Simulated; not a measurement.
**CH4···CH2O: density, localisation and related maps**

The calculation's input:

```
crystal:
  periodic: [false, false, false]
  atoms:
    - {symbol: C, position_ang: [0.046815, 0.134636, -1.535180]}
    - {symbol: H, position_ang: [0.142446, 0.349139, -2.599146]}
    - {symbol: H, position_ang: [0.363698, -0.890962, -1.345617]}
    - {symbol: H, position_ang: [-0.994628, 0.258774, -1.237353]}
    - {symbol: H, position_ang: [0.675770, 0.821292, -0.969273]}
    - {symbol: C, position_ang: [-0.062170, -0.170423, 1.919875]}
    - {symbol: O, position_ang: [0.899383, 0.403502, 2.338369]}
    - {symbol: H, position_ang: [-1.036561, 0.339227, 1.779117]}
    - {symbol: H, position_ang: [-0.034854, -1.245084, 1.649108]}
basis:
  gaussian: {orbitals: "def2-TZVPPD.json"}
hamiltonian: {xc: pbe0, dispersion: d4}
output: {orbitals: {seedname: orbitals}}
```

Command:

```sh
dft run in.yaml --threads 2 --pin off --events-out ev --progress --plain --max-ram 5222MiB
```

Geometry: PBE0-D4/def2-TZVP.

All numbers below come from RKS PBE0-D4/def2-TZVPPD.

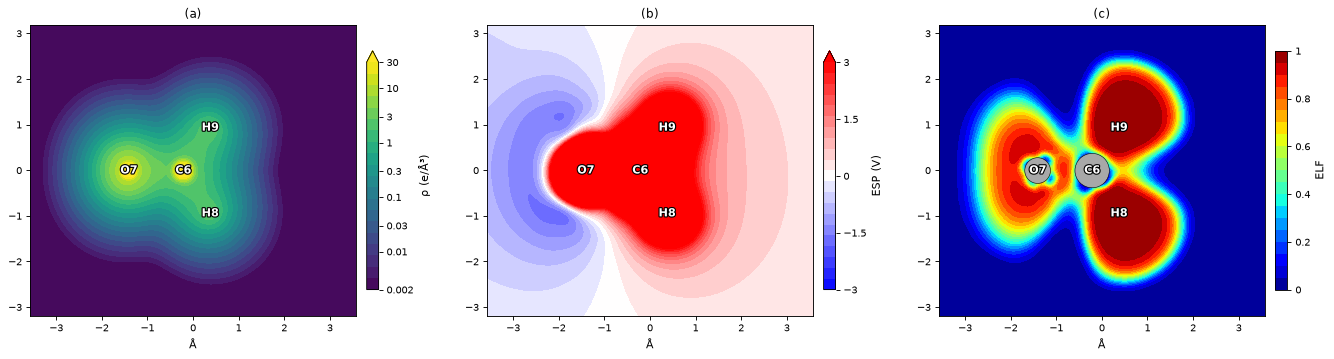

Figure 1. (a) total electron density; (b) molecular electrostatic potential; (c) ELF on the plane of atoms O7, C6 and H8. Grey discs cover the atomic cores in the ELF map.

What does the map show?

Atoms in the plane: C, O and H.
C–O (1.20 Å): ρ is about 3.5 e/Å³ halfway; the ELF peaks at about 0.85 between the atoms (a short, multiple covalent bond).
C–H (1.11 Å): the density is about 2 e/Å³ at the midpoint; the ELF climbs to about 1 towards the hydrogen, as it does in any bond to H (a covalent bond by its length).
The ELF also peaks beside O7, away from the bonds: lone-pair regions.
Outside the dense part of the complex the potential is most negative (−1.8 V) near O7.

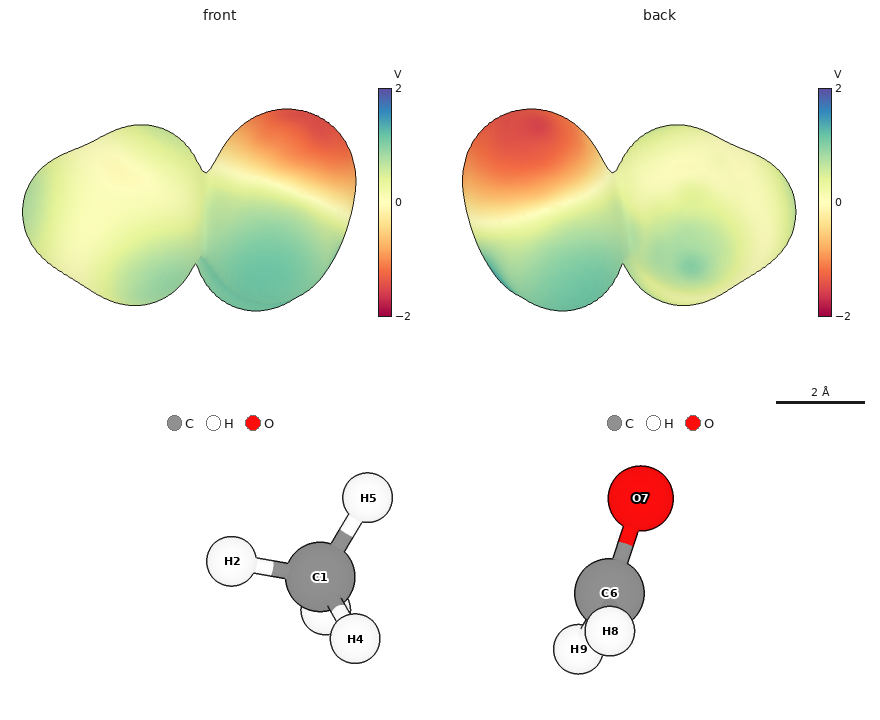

Figure 2. The molecular electrostatic potential painted on the density surface at 0.002 e/bohr³, seen from the front and from behind; red is negative and blue positive. The bare structure is drawn below in the same view.

Describe the electrostatic potential map.

The most negative region (about −1.5 V) lies over O7, the most positive (about +1.3 V) over the π face of C6. O7 is a likely acceptor of a hydrogen bond.

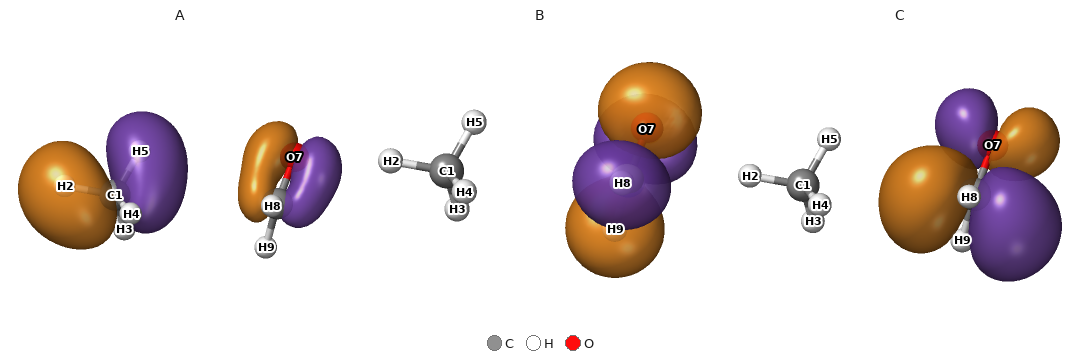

Figure 3. Three frontier orbitals at ±0.1 Å⁻³ᐟ² (orange and purple are the two phases), in no order.

Order the three orbitals by energy and name them.

A is the HOMO−1 (−11.09 eV). It lies mainly on C1 (about 45 %), H2 (about 20 %), H5 (about 15 %) and O7 (about 10 %). B is the HOMO (−7.81 eV). It lies mainly on O7 (about 60 %), C6 (about 15 %), H8 (about 10 %) and H9 (about 10 %). C is the LUMO (−1.30 eV). By Hirshfeld shares it lies mainly on C6 (about 50 %), O7 (about 30 %), H8 (about 5 %) and H9 (about 5 %); π-antibonding (π*) across C6–O7.

What is the HOMO–LUMO gap?

6.51 eV between the orbital energies.

Timing: the PBE0-D4/def2-TZVPPD run behind this (9 atoms in its input) took 2 s (wall time) on 2 threads of AMD EPYC 9R14. The host was shared, and the program was a development build.
